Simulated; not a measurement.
# CH3BClFO (SMILES COB(F)Cl): the energy, rung by rung

CH3BClFO has 8 atoms, charge 0, and is taken as a singlet. SMILES: `COB(F)Cl`. Geometry: optimised at B3LYP/def2-SVP. This is one conformer, not always the lowest.

```xyz
8

C     0.6661   -0.4195    0.8075
O    -0.1212   -0.6391   -0.3486
B    -0.7908    0.2684   -1.0619
F    -1.4706   -0.1377   -2.1217
Cl   -0.8253    2.0038   -0.6699
H     1.7127   -0.6776    0.5832
H     0.3069   -1.0817    1.6098
H     0.6143    0.6263    1.1457
```

Quantity: the dissociation energy of the H6–C1 bond into doublet H and doublet CH2BClFO (shapes relaxed at B3LYP/def2-SVP, no zero-point term), in eV. The values are calculated.

```csv
level,kind,program,value (eV),CPU time (all runs)
HF/def2-SVP,Hartree–Fock,unnamed code,3.58,1.1 s
PBE/def2-SVP,GGA,unnamed code,4.38,2.2 s
r2SCAN/def2-SVP,meta-GGA,unnamed code,4.35,4.2 s
B3LYP/def2-SVP,global hybrid,unnamed code,4.46,3 s
wB97M-V/def2-SVP,range-separated hybrid,unnamed code,4.62,10 s
```

The values span 3.58 to 4.62 eV. Hartree–Fock misses the correlation of the electron pair that is broken and comes out low. Measured bond enthalpies also hold zero-point and thermal terms, a few tenths of an eV less. CPU times are rough (shared hosts): they show what a rung costs within a factor of a few.

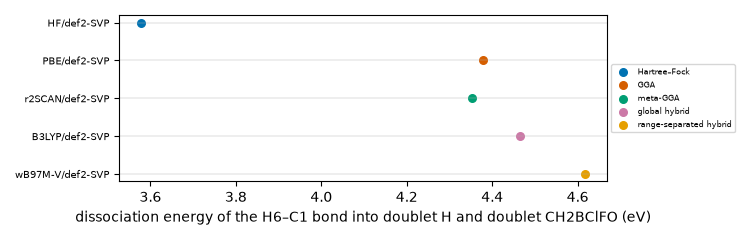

The values of the table, level by level.

Hardware for the timed runs behind this: one thread of AMD EPYC 9R45 (Zen 5). The machines were shared with other jobs. The program was a development build.
